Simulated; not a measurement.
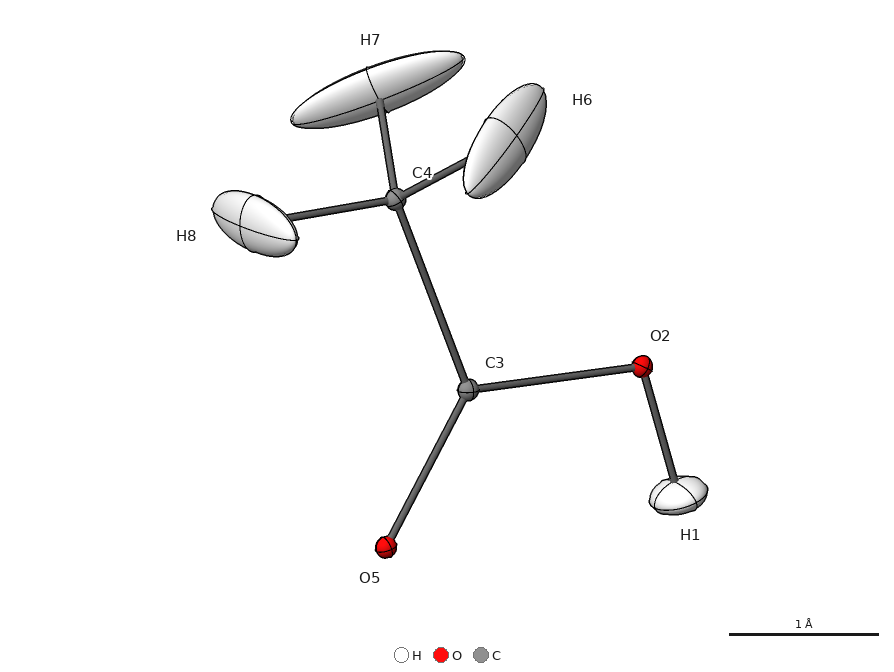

Displacement ellipsoids at the 50 % level, from the internal vibrations of the free molecule (harmonic, no overall translation or rotation; no half-axis is drawn under 0.075 Å). Vibrations computed with RKS PBE0-D4/def2-TZVP. Temperature: 100 K.

List U_eq and the three principal root-mean-square amplitudes for each kind of atom.

```json
{"atom": "H1", "U_eq (Å²)": "0.0151", "rms amplitudes (Å)": "0.070, 0.124, 0.157"}
{"atom": "O2", "U_eq (Å²)": "0.00099", "rms amplitudes (Å)": "0.026, 0.032, 0.036"}
{"atom": "C3", "U_eq (Å²)": "0.0012", "rms amplitudes (Å)": "0.029, 0.031, 0.040"}
{"atom": "C4", "U_eq (Å²)": "0.00084", "rms amplitudes (Å)": "0.019, 0.030, 0.035"}
{"atom": "O5", "U_eq (Å²)": "0.0010", "rms amplitudes (Å)": "0.027, 0.029, 0.038"}
{"atom": "H6, H7", "U_eq (Å²)": "0.0627", "rms amplitudes (Å)": "0.074, 0.129, 0.407"}
{"atom": "H8", "U_eq (Å²)": "0.0515", "rms amplitudes (Å)": "0.076, 0.128, 0.364"}
```

The PBE0-D4/def2-TZVP vibrational analysis behind this (8 atoms in its input) took 77 s of wall time on 2 threads (processor not recorded). The program was a development build.
